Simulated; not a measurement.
# Cd16Te15Se: gaps at several levels of theory, part 2 of 4

How do gap and band edges of Cd16Te15Se move from rung to rung, and at what price?

DFT PBEsol, scalar-relativistic, plane waves, PAW. The steps go on from the part before. Steps at another level of theory say so in their titles or inputs.

## (3) The relaxation

Changes to input.yaml since step 2:

```diff
@@ -41,3 +41,3 @@
 kpoints:
-  mp_grid: { grid: [2, 2, 2] }
+  mp_grid: { grid: [4, 4, 4] }
 hamiltonian:
@@ -45,3 +45,3 @@
 scf:
-  occupations: { method: gaussian, width: 0.1 }
+  occupations: { method: gaussian, width: 0.02 }
 output:
@@ -50 +50,10 @@
   eigenvalues: true
+  write_density: true
+  write_potential: true
+  elf: true
+  volumetric_format: npy
+relax:
+  adjacent_minimum: "off"
+  f_tol: 0.005
+  max_steps: 80
+  cell: { stress_tol: 0.05 }
```

Command:

```bash
$ dft run input.yaml --threads 8 --pin off --max-ram 22528MiB --backend cpu --events-out ev --progress --plain --runs-dir out
```

The log of the run:

```text
Warning: RAYON_NUM_THREADS=8 ignored (pool sized by the plan → 8); use --threads N
Engine: dft, x86_64-unknown-linux-gnu
Pseudopotentials: kind: paw
Pseudopotential: Cd, paw, valence charge 20, recommended cutoff 420 eV (normal), Cd.paw
Pseudopotential: Se, paw, valence charge 16, recommended cutoff 420 eV (normal), Se.paw
Pseudopotential: Te, paw, valence charge 16, recommended cutoff 420 eV (normal), Te.paw
Functional definition: PBEsol
  exchange = pbesol_x
  correlation = pbesol_c
Crystal: 32 atoms, lattice volume = 1045.217 Å³
Basis set: ecut = 420 eV, 20473 PW (Γ), exchange–correlation on 150×150×150 points (8 copies of the dense FFT grid, shifted against one another)
Bands: 346, of which v1, the nominal top of the filled ones, is band 288 counted from 1 (287 counted from 0)
Symmetry: 24 space group operations
Space group: I-43m (ITA 217), of the structure as read, at distance tolerance 1.0e-4 Å
k-points: 8 of 64 (time reversal used)
Non-local potential: Cd, projectors of the file, l = 0: 3, l = 1: 2, l = 2: 2, l = 3: 1
Non-local potential: Se, projectors of the file, l = 0: 2, l = 1: 2, l = 2: 3, l = 3: 1
Non-local potential: Te, projectors of the file, l = 0: 2, l = 1: 2, l = 2: 2, l = 3: 2
PAW form: soft (Blöchl's): semilocal exchange-correlation on the pseudo side does not see the compensation charge
PAW frozen core: Cd, regenerated for the run's functional, and the local potential with it (the file was generated under x = pbe(κ = 0.804, μ = 0.2195149727645171), c = pbe(β = 0.06672455060314922))
PAW frozen core: Se, regenerated for the run's functional, and the local potential with it (the file was generated under x = pbe(κ = 0.804, μ = 0.2195149727645171), c = pbe(β = 0.06672455060314922))
PAW frozen core: Te, regenerated for the run's functional, and the local potential with it (the file was generated under x = pbe(κ = 0.804, μ = 0.2195149727645171), c = pbe(β = 0.06672455060314922))
PAW one-centre angular grid: Cd, 590 points (default); XC on 64 Gauss nodes
PAW one-centre angular grid: Se, 590 points (default); XC on 64 Gauss nodes
PAW one-centre angular grid: Te, 590 points (default); XC on 64 Gauss nodes
Initial density: superposition of atomic densities (neutral atoms: chi_scale 0, normalization atom), corrected by the library's trained network
Initial wavefunctions: pseudopotential atomic-orbital guess
Functional: x = pbesol(κ = 0.804, μ = 0.12345679012345678), c = pbesol(β = 0.046)
SCF iter   1: F=—  HF=-239904.209282 eV  |F-HF|=—  |Δ(HF+E_count)|=         —  Δρ=3.89e-3  dr2=2.09e-1  ethr=1.77e-3  ⟨swp⟩=6.0  Hψ=9847  notcnv=0  defer=124
preconditioner: auto → Resta (q_TF=auto, 2.470 Å⁻¹)  ε∞=4.0  [insulator: Δε(μ)=0.706 eV  Ē_g=11.178 eV  σ=0.020 eV  W_gap=1.00  n_scr=248 (ndim 8)  ℏωp=19.5 eV  f_vac=0.183  D(μ)=0.00/eV (n_scr^D=0)  ε∞_Penn≈4.0]
SCF iter   2: F=—  HF=-239904.154748 eV  |F-HF|=—  |Δ(HF+E_count)|=   5.45e-2  Δρ=1.59e-3  dr2=4.50e-2  ethr=3.63e-5  ⟨swp⟩=2.1  Hψ=4379  notcnv=0  defer=422
SCF iter   3: F=—  HF=-239904.148555 eV  |F-HF|=—  |Δ(HF+E_count)|=   6.19e-3  Δρ=4.27e-4  dr2=3.79e-3  ethr=7.82e-6  ⟨swp⟩=2.0  Hψ=3611  notcnv=0  defer=422
SCF iter   4: F=—  HF=-239904.150346 eV  |F-HF|=—  |Δ(HF+E_count)|=   1.79e-3  Δρ=1.61e-4  dr2=5.53e-4  ethr=6.58e-7  ⟨swp⟩=2.0  Hψ=4138  notcnv=0  defer=422
SCF iter   5: F=—  HF=-239904.150718 eV  |F-HF|=—  |Δ(HF+E_count)|=   3.72e-4  Δρ=7.19e-5  dr2=9.23e-5  ethr=9.61e-8  ⟨swp⟩=2.0  Hψ=4138  notcnv=0  defer=422
SCF iter   6: F=—  HF=-239904.151493 eV  |F-HF|=—  |Δ(HF+E_count)|=   7.75e-4  Δρ=2.76e-5  dr2=9.58e-6  ethr=1.60e-8  ⟨swp⟩=2.0  Hψ=4138  notcnv=0  defer=422
SCF iter   7: F=—  HF=-239904.151507 eV  |F-HF|=—  |Δ(HF+E_count)|=   1.39e-5  Δρ=8.70e-6  dr2=6.92e-7  ethr=1.66e-9  ⟨swp⟩=2.0  Hψ=4234  notcnv=0  defer=422
SCF iter   8: F=-239904.151509 eV  HF=-239904.151509 eV  |F-HF|=1.24e-7  |Δ(HF+E_count)|=   1.72e-6  Δρ=2.67e-6  dr2=6.75e-8  ethr=1.74e-11  ⟨swp⟩=17.6  Hψ=23025  notcnv=0
SCF 1 converged in 8 iterations: F = -239904.151509 eV  dr2 = 6.75e-8
relax step   1: F+E_penalty+E_count = -239904.15150872 eV  Δ(F+E_penalty+E_count) = +0.000e0 eV  max|allowed force component| = 3.642e-1 eV/Å  Δτ_max = 0.0000 Å  P = +1.574 GPa  Ω = 1045.217 Å³  (8 SCF iters, dr2 threshold 1.00e-7 eV, accepted)
[... 14 lines left out ...]
relax step   2: F+E_penalty+E_count = -239904.29973095 eV  Δ(F+E_penalty+E_count) = -1.482e-1 eV  max|allowed force component| = 2.109e-1 eV/Å  Δτ_max = 0.1950 Å  P = -1.233 GPa  Ω = 1115.220 Å³  energy of the carried Pulay correction = -1.261e-2 eV  (7 SCF iters, dr2 threshold 3.20e-6 eV, accepted)
[... 11 lines left out ...]
relax step   3: F+E_penalty+E_count = -239904.49329624 eV  Δ(F+E_penalty+E_count) = -1.936e-1 eV  max|allowed force component| = 2.455e-2 eV/Å  Δτ_max = 0.0683 Å  P = -0.107 GPa  Ω = 1082.895 Å³  energy of the carried Pulay correction = -6.894e-3 eV  (6 SCF iters, dr2 threshold 3.20e-6 eV, accepted)
[... 10 lines left out ...]
relax step   4: F+E_penalty+E_count = -239904.49561811 eV  Δ(F+E_penalty+E_count) = -2.322e-3 eV  max|allowed force component| = 2.169e-3 eV/Å  Δτ_max = 0.0068 Å  P = -0.005 GPa  Ω = 1080.172 Å³  energy of the carried Pulay correction = -6.405e-3 eV  (6 SCF iters, dr2 threshold 3.77e-8 eV, accepted)
[... 10 lines left out ...]
relax step   5: F+E_penalty+E_count = -239904.50192179 eV  Δ(F+E_penalty+E_count) = -6.304e-3 eV  max|allowed force component| = 2.169e-3 eV/Å  Δτ_max = 0.0000 Å  P = -0.009 GPa  Ω = 1080.172 Å³  stress off target by 8.87e-3 GPa  SCF on the basis re-selected at this cell (its energy is not comparable with the rows above)  (6 SCF iters)
basis re-selected at this cell: Δ(F+E_penalty+E_count) = -6.304e-3 eV, ΔP = -0.004 GPa vs the last step (what re-selecting the basis moved, of the pressure what is left beyond the Pulay correction that the steps carried, after the strain that the cell walked since its last selection, with what the two solves' SCF thresholds leave and, on support functions, any second-order correction that the steps lacked; it is no measure of the basis error at this ecutwfc). This SCF's stress stands 8.87e-3 GPa from its target on what of the cell is left free (relax.cell.stress_tol is 5.00e-2 GPa) and its largest allowed force component is 2.17e-3 eV/Å (relax.f_tol is 5.00e-3 eV/Å): within both
SCF converged after 6 iterations
Free energy (F): -239904.501922 eV
Harris-Foulkes:  -239904.501922 eV  (|F-HF|=1.75e-10)
Internal energy: -239904.501922 eV  (E = F + TS)
E sigma→0 (E₀):  -239904.501922 eV
Fermi energy:    7.591443 eV
--- Per-component energies (eV) ---
  E_band       = -12819.766944
  E_kinetic    = 10909.249014
  E_local      = -87954.163385  (includes V_loc(G=0)·N_el)
  E_nonlocal   = -4624.081427
  E_hartree    = 44085.616336
  E_xc         = -4757.259868
  E_vxc        = -5192.478060  (∫ρ·V_xc dr)
  E_paw        = -134865.560220  (= ΣΔE_a)
  E_vpaw       = -14129.523034  (= ΣTr[D̂ρ^β])
  E_aug_tail   = -0.003349  (compensation charges beyond the density's cutoff)
  E_ewald      = -62710.401055
  E_core_change = 12.102034  (= ΣΔE_core)
  E_smearing   = -0.000000  (= −TS)
  E_closure    = 0.000000  (closes the sum)
  Σ components = -239904.501922   (vs F -239904.501922, Δ=0.00e0)
--- Forces (eV/Å), atoms counted from 1 ---
  atom   1  Cd     0.00078777     0.00078777     0.00078777
  atom   2  Cd    -0.00078777     0.00078777    -0.00078777
  atom   3  Cd    -0.00216935     0.00060466    -0.00060466
  atom   4  Cd    -0.00060466     0.00216935    -0.00060466
  atom   5  Cd     0.00078777    -0.00078777    -0.00078777
  atom   6  Cd     0.00060466     0.00216935     0.00060466
  atom   7  Cd     0.00060466     0.00060466     0.00216935
  atom   8  Cd    -0.00060466    -0.00060466     0.00216935
  atom   9  Cd     0.00060466    -0.00060466    -0.00216935
  atom  10  Cd    -0.00060466    -0.00216935     0.00060466
  atom  11  Cd     0.00060466    -0.00216935    -0.00060466
  atom  12  Cd     0.00216935    -0.00060466    -0.00060466
  atom  13  Cd    -0.00216935    -0.00060466     0.00060466
  atom  14  Cd    -0.00060466     0.00060466    -0.00216935
  atom  15  Cd    -0.00078777    -0.00078777     0.00078777
  atom  16  Cd     0.00216935     0.00060466     0.00060466
  atom  17  Se    -0.00000000     0.00000000     0.00000000
  atom  18  Te    -0.00183044     0.00036881    -0.00183044
  atom  19  Te     0.00183044    -0.00183044    -0.00036881
  atom  20  Te    -0.00000000     0.00000000     0.00000000
  atom  21  Te     0.00036881    -0.00183044    -0.00183044
  atom  22  Te     0.00183044     0.00036881     0.00183044
  atom  23  Te     0.00183044     0.00183044     0.00036881
  atom  24  Te    -0.00000000    -0.00000000    -0.00000000
  atom  25  Te    -0.00183044    -0.00036881     0.00183044
  atom  26  Te    -0.00036881     0.00183044    -0.00183044
  atom  27  Te    -0.00183044     0.00183044    -0.00036881
  atom  28  Te    -0.00000000     0.00000000    -0.00000000
  atom  29  Te     0.00183044    -0.00036881    -0.00183044
  atom  30  Te    -0.00036881    -0.00183044     0.00183044
  atom  31  Te    -0.00183044    -0.00183044     0.00036881
  atom  32  Te     0.00036881     0.00183044     0.00183044
  max |Σ_I F_I| component: 1.14e-16 eV/Å
--- Stress (GPa, compression-positive) ---
       -0.008868       0.000000       0.000000
       -0.000000      -0.008868       0.000000
       -0.000000       0.000000      -0.008868
  P = ⅓ Tr σ = -0.0089 GPa (-0.089 kbar)
--- Band table (eV; the first three rows and the last of 8) ---
  k-point 0: bands = ["-94.6771", "-94.6771", "-94.6771", "-94.6771", "-94.6683", "-94.6683", "-94.6683", "-94.6683", "-94.6683", "-94.6683", "-94.6683", "-94.6683", "-94.6683", "-94.6683", "-94.6683", "-94.6683", "-55.7762", "-55.7762", "-55.7762", "-55.7762", "-55.7762", "-55.7762", "-55.7762", "-55.7762", "-55.7623", "-55.7623", "-55.7623", "-55.7623", "-55.7623", "-55.7623", "-55.7623", "-55.7623", "-55.7623", "-55.7623", "-55.7623", "-55.7623", "-55.7616", "-55.7615", "-55.7615", "-55.7615", "-55.7610", "-55.7610", "-55.7610", "-55.7610", "-55.7610", "-55.7610", "-55.7610", "-55.7610", "-55.7610", "-55.7610", "-55.7610", "-55.7610", "-55.7599", "-55.7599", "-55.7599", "-55.7599", "-55.7599", "-55.7599", "-55.7599", "-55.7599", "-55.7599", "-55.7599", "-55.7599", "-55.7599", "-39.8642", "-39.8642", "-39.8642", "-39.8612", "-39.8612", "-28.6765", "-28.6765", "-28.6765", "-28.6764", "-28.6764", "-28.6764", "-28.6764", "-28.6764", "-28.6764", "-28.6762", "-28.6762", "-28.6762", "-28.6739", "-28.6739", "-28.6739", "-28.6738", "-28.6736", "-28.6736", "-28.6736", "-28.6735", "-28.6735", "-28.6734", "-28.6734", "-28.6734", "-28.6722", "-28.6722", "-28.6722", "-28.6698", "-28.6698", "-28.6698", "-28.6697", "-28.6697", "-28.6696", "-28.6696", "-28.6696", "-28.6694", "-28.6693", "-28.6693", "-28.6693", "-28.6687", "-28.6687", "-28.6687", "-28.6687", "-28.6687", "-28.6687", "-28.6674", "-28.6674", "-28.6672", "-28.6672", "-28.6672", "-28.6672", "-28.6672", "-28.6672", "-28.6671", "-28.6671", "-28.6671", "-28.6668", "-28.6640", "-28.6640", "-28.6640", "-28.6617", "-28.6615", "-28.6615", "-28.6615", "-28.6615", "-28.6615", "-28.6615", "-28.6615", "-28.6615", "-28.6615", "-28.6614", "-28.6614", "-28.6595", "-28.6595", "-28.6595", "-5.2884", "-3.8702", "-3.5024", "-3.5024", "-3.5024", "-3.4985", "-3.4985", "-3.4985", "-3.4956", "-3.4956", "-3.4956", "-3.4830", "-3.4830", "-3.3838", "-3.3698", "-3.3698", "-0.9404", "-0.9404", "-0.9404", "-0.8710", "-0.8710", "-0.8710", "-0.8650", "-0.8650", "-0.8568", "-0.8568", "-0.8568", "-0.8560", "-0.8521", "-0.8521", "-0.8521", "-0.8485", "-0.8485", "-0.8485", "-0.8475", "-0.8475", "-0.8475", "-0.8468", "-0.8457", "-0.8457", "-0.8453", "-0.8453", "-0.8453", "-0.7790", "-0.7790", "-0.7790", "-0.7693", "-0.7693", "-0.7693", "-0.7634", "-0.7634", "-0.7634", "-0.6838", "-0.6838", "-0.6838", "-0.6836", "-0.6836", "-0.6794", "-0.6794", "-0.6794", "-0.6768", "-0.6768", "-0.6768", "-0.6764", "-0.6758", "-0.6758", "-0.6741", "-0.6741", "-0.6741", "-0.6735", "-0.6735", "-0.6735", "-0.6723", "-0.6717", "-0.6717", "-0.6717", "-0.6670", "-0.6670", "-0.6363", "-0.6363", "-0.6363", "-0.4517", "-0.4195", "-0.4195", "-0.4195", "-0.4049", "-0.4049", "-0.4038", "-0.4038", "-0.4038", "-0.3947", "-0.3947", "-0.3947", "-0.2164", "-0.1912", "-0.1912", "2.9671", "2.9671", "2.9671", "3.4243", "3.5213", "3.5213", "3.5213", "3.5687", "3.5687", "3.5687", "3.5760", "3.5760", "3.5892", "3.5892", "3.5892", "5.0143", "5.0143", "5.0143", "5.1354", "5.1419", "5.1419", "5.1419", "5.1493", "5.1493", "5.1493", "5.1805", "5.1805", "5.3937", "5.3937", "5.3937", "5.4378", "5.4378", "5.4378", "6.3481", "6.3481", "6.3481", "6.4842", "6.4842", "6.5103", "6.5103", "6.5103", "6.5373", "6.5386", "6.5386", "6.5386", "7.2860", "7.2860", "7.2860", "7.8962", "9.7972", "9.7979", "9.7979", "9.9431", "9.9431", "9.9431", "10.1846", "10.3641", "10.3641", "10.3641", "10.3974", "10.3974", "10.4368", "10.4368", "10.4368", "10.4460", "10.4460", "10.4460", "11.9190", "11.9190", "11.9190", "12.2635", "12.2635", "12.2635", "12.4306", "12.4306", "12.4306", "12.4372", "12.4675", "12.4675", "12.5068", "12.5068", "12.5068", "12.7671", "12.8340", "12.8340", "12.8340", "12.8955", "12.8955", "12.9083", "12.9083", "12.9083", "12.9254", "12.9254", "12.9254", "13.1443", "13.1443", "13.1443", "13.1572", "13.1572", "13.1572", "13.1723", "13.1723", "13.1729", "13.2410", "13.2410", "13.2410"]
[... 3 lines left out ...]
--- Relaxed structure (4 steps of the walk, 4 accepted, 1 SCFs on fresh bases) ---
  F+E_penalty+E_count = -239904.50192179 eV   max|allowed force component| = 2.169e-3 eV/Å   (the final SCF, on the basis selected at the relaxed cell)
  cell:  # Å, volume = 1080.1725 Å³
    - [-6.463648080427139, 6.463648080427139, -6.463648080427139]
    - [6.463648080427139, 6.463648080427139, 6.463648080427139]
    - [6.463648080427139, -6.463648080427139, -6.463648080427139]
  atoms:
    - { symbol: Cd, position: [0.24999999999999992, 0.0120487355103496, 0.75] }
    - { symbol: Cd, position: [0.0120487355103496, 0.24999999999999992, 0.75] }
    - { symbol: Cd, position: [0.5018867464357849, 0.0008087028147857876, 0.5008087028147857] }
    - { symbol: Cd, position: [0.7510780436209992, 0.49919129718521416, 0.75] }
    - { symbol: Cd, position: [0.25, 0.25, 0.5120487355103496] }
    - { symbol: Cd, position: [0.49919129718521416, 0.7510780436209992, 0.75] }
    - { symbol: Cd, position: [0.0008087028147857876, 0.5018867464357849, 0.5008087028147857] }
    - { symbol: Cd, position: [0.7489219563790007, -0.0018867464357849861, 0.24892195637900072] }
    - { symbol: Cd, position: [0.49919129718521416, 0.25, 0.25107804362099917] }
    - { symbol: Cd, position: [0.7489219563790008, 0.7489219563790008, 0.498113253564215] }
    - { symbol: Cd, position: [0.0008087028147857874, 0.0008087028147857875, 0.0018867464357849814] }
    - { symbol: Cd, position: [0.25, 0.49919129718521416, 0.25107804362099917] }
    - { symbol: Cd, position: [-0.0018867464357849861, 0.7489219563790007, 0.24892195637900072] }
    - { symbol: Cd, position: [0.7510780436209992, 0.2499999999999999, -0.0008087028147857889] }
    - { symbol: Cd, position: [0.48795126448965037, 0.48795126448965037, -0.01204873551034959] }
    - { symbol: Cd, position: [0.2499999999999999, 0.7510780436209992, -0.0008087028147857889] }
    - { symbol: Se, position: [0.24999999999999997, 0.24999999999999997, 0.75] }
    - { symbol: Te, position: [0.00151506963864817, 0.4977863943871458, 0.75] }
    - { symbol: Te, position: [0.49778639438714584, 0.25, 0.5015150696386481] }
    - { symbol: Te, position: [0.75, 0.75, 0.75] }
    - { symbol: Te, position: [0.25, 0.49778639438714584, 0.5015150696386481] }
    - { symbol: Te, position: [0.4977863943871458, 0.00151506963864817, 0.75] }
    - { symbol: Te, position: [0.002213605612854136, 0.7537286752515022, 0.5022136056128541] }
    - { symbol: Te, position: [0.75, 0.24999999999999997, 0.24999999999999997] }
    - { symbol: Te, position: [0.49848493036135183, 0.49848493036135183, 0.24627132474849764] }
    - { symbol: Te, position: [0.7537286752515022, 0.002213605612854136, 0.5022136056128541] }
    - { symbol: Te, position: [0.0015150696386481977, 0.25, -0.00221360561285415] }
    - { symbol: Te, position: [0.24999999999999997, 0.75, 0.24999999999999997] }
    - { symbol: Te, position: [0.00221360561285415, 0.00221360561285415, 0.25372867525150233] }
    - { symbol: Te, position: [0.7462713247484977, 0.4984849303613518, -0.0015150696386481838] }
    - { symbol: Te, position: [0.4984849303613518, 0.7462713247484977, -0.0015150696386481838] }
    - { symbol: Te, position: [0.25, 0.0015150696386481977, -0.00221360561285415] }
```

It took 17 min on 8 threads of AMD EPYC (Zen 3), shared host; peak memory 10 GiB.

The steps of the relaxation:

```csv
step,energy from step 1 (eV/cell),largest force component (eV/Å),pressure (GPa),volume (Å³)
1,0.0000,0.3642,1.57,1045.22
2,-0.1482,0.2109,-1.23,1115.22
3,-0.3418,0.0246,-0.11,1082.90
4,-0.3441,0.0022,-0.01,1080.17
5,-0.3504,0.0022,-0.01,1080.17
```

Step 1 is the start. Step 5 repeats the geometry before it on a plane-wave basis chosen anew for that cell, so its energy need not be comparable with the rows above.

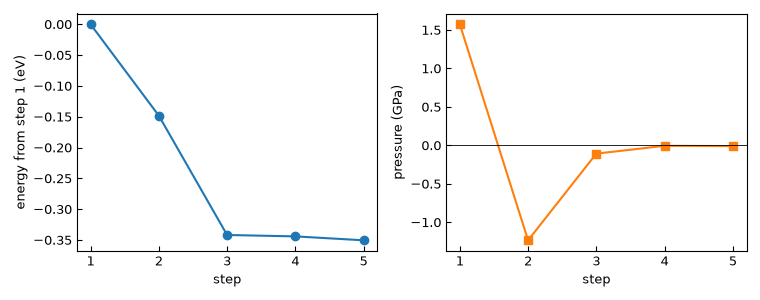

Energy and pressure along the relaxation.

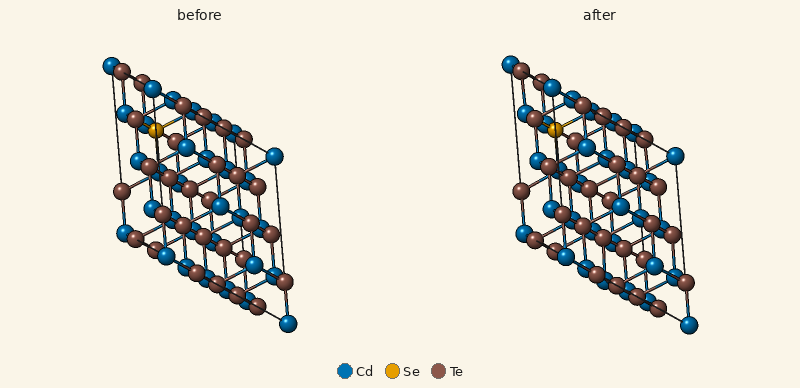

The structure before (left) and after (right) the relaxation, drawn at the same scale.

|  | before | after | change |
| --- | --- | --- | --- |
| a (Å) | 11.073 | 11.195 | +1.1 % |
| b (Å) | 11.073 | 11.195 | +1.1 % |
| c (Å) | 11.073 | 11.195 | +1.1 % |
| volume (Å³/atom) | 32.66 | 33.76 | +3.3 % |
| shortest distance (Å) | 2.768 | 2.664 | -3.8 % |
| space group (0.01 Å) | I-43m | I-43m | same |

Forces and stress were held to the start's 24 operations: a distortion of lower symmetry was not tested.

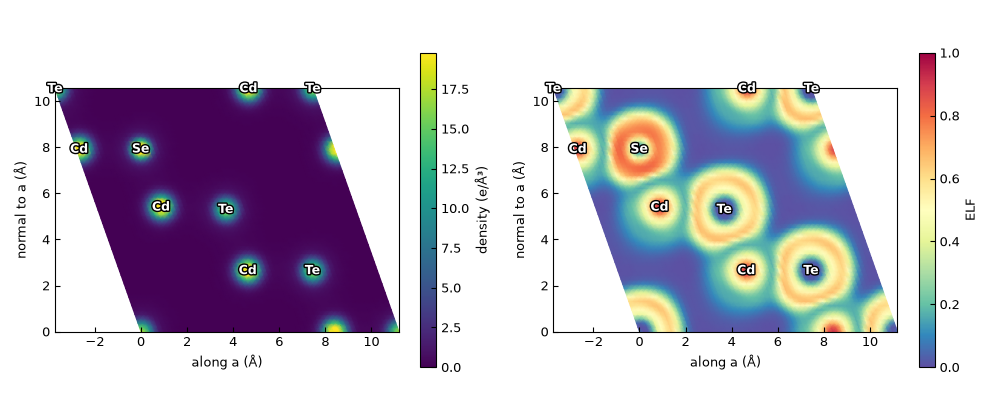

Density (left) and ELF (right) in a lattice plane of the grid's cell (edges 11.20 and 11.20 Å, at 0.250 of the third edge), which holds Cd and Se and Te. Only atoms in the plane are labelled; the density scale stops at 19.78 e/Å³. Both are smooth fields of the valence electrons: close to the nuclei they are not physical.

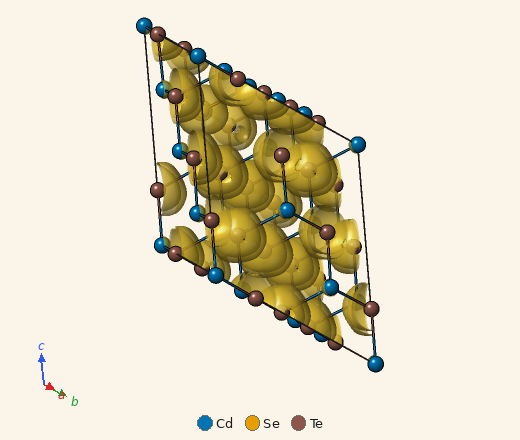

Surface of ELF = 0.62, drawn in one cell.

The highest ELF values outside the cores: 0.82 in the shell around Se, 0.8 Å from Se; 0.68 beside Te, off the lines to its neighbours, 1.3 Å from Te; 0.67 on the Te–Cd line, 1.2 Å from Te.

(Part 2 of 4 ends here.)
